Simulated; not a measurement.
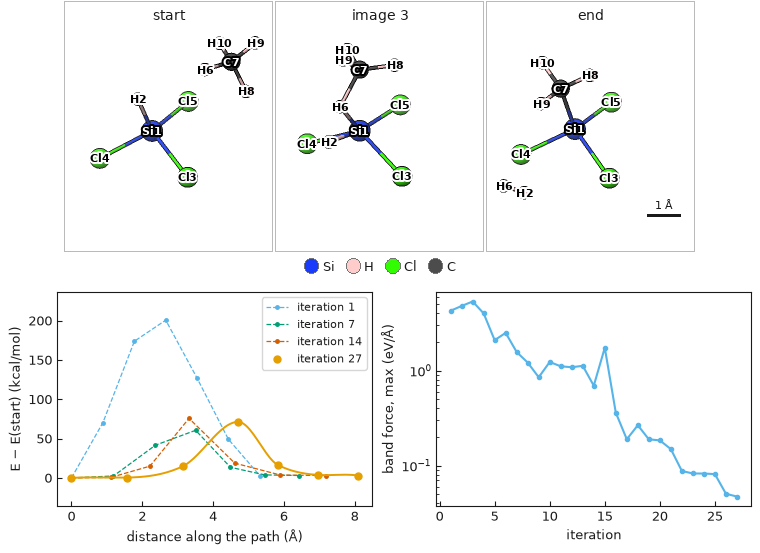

A search for the minimum-energy path of CH$_{5}$Cl$_{3}$Si, made up at the start of SiHCl₃ and CH₄ by the nudged elastic band. Images are numbered from 0 (start) to 6 (end). The plot follows the band through its iterations. A ball-and-stick model, seen from a free direction.

These are results of an electronic-structure code, RKS PBE0-D4/def2-SVP, not measurements.

The input:
```yaml
crystal:
  periodic: [false, false, false]
  atoms:
    - {symbol: Si, position_ang: [-1.326731, 1.375113, 0.237407]}
    - {symbol: H, position_ang: [-1.526697, 0.004954, 0.726547]}
    - {symbol: Cl, position_ang: [-1.081990, 1.350537, -1.777788]}
    - {symbol: Cl, position_ang: [-2.950611, 2.501196, 0.703947]}
    - {symbol: Cl, position_ang: [0.321048, 2.176269, 1.111236]}
    - {symbol: H, position_ang: [0.346926, -1.968186, -0.337882]}
    - {symbol: C, position_ang: [1.312155, -1.480895, -0.199890]}
    - {symbol: H, position_ang: [1.429305, -0.689252, -0.939500]}
    - {symbol: H, position_ang: [2.107538, -2.215024, -0.325729]}
    - {symbol: H, position_ang: [1.369058, -1.054812, 0.801553]}
basis:
  gaussian: {orbitals: def2-SVP}
hamiltonian: {xc: pbe0, dispersion: d4}
neb:
  images: 5
  climbing: true
  max_iterations: 40
  initial_path: idpp
  final_atoms:
    - {symbol: Si, position_ang: [0.102739, 1.105724, 0.217724]}
    - {symbol: H, position_ang: [-2.158828, -1.483350, -1.041316]}
    - {symbol: Cl, position_ang: [-0.766288, 1.380920, -1.607729]}
    - {symbol: Cl, position_ang: [-1.376182, 0.972027, 1.613831]}
    - {symbol: Cl, position_ang: [1.232978, 2.749653, 0.637833]}
    - {symbol: H, position_ang: [-2.221896, -2.143618, -0.698252]}
    - {symbol: C, position_ang: [1.139648, -0.414671, 0.219222]}
    - {symbol: H, position_ang: [1.926463, -0.330112, -0.533003]}
    - {symbol: H, position_ang: [0.521951, -1.285590, -0.008500]}
    - {symbol: H, position_ang: [1.599415, -0.551086, 1.200089]}
```

Command:
```bash
dft run in.yaml --threads 8 --pin off --events-out ev --progress --plain --max-ram 19148MiB
```

Judge this run.

The run is converged, with reservations. The band converged in 27 iterations. The largest component of the band force went from 4.3 to 0.047 eV/Å. The climbing image converged on the top of the path. The largest force component is 0.33 eV/Å at the start and 0.43 eV/Å at the end; unless such forces sit on atoms held in place, that end is no minimum, and the barrier measured from it can be far off. The first iteration put the highest image at 200.7 kcal/mol. The energy climbs by 71.3 kcal/mol to image 3 and then falls by 68.2 kcal/mol, so the end point sits at +3.1 kcal/mol.

Limits of the set-up: the start holds two separate molecules, 2.9 Å apart at their closest, whose relative position is a soft coordinate.

Cost: 8.8 min on 8 threads of Intel Xeon @ 2.50GHz, with other jobs on the host.
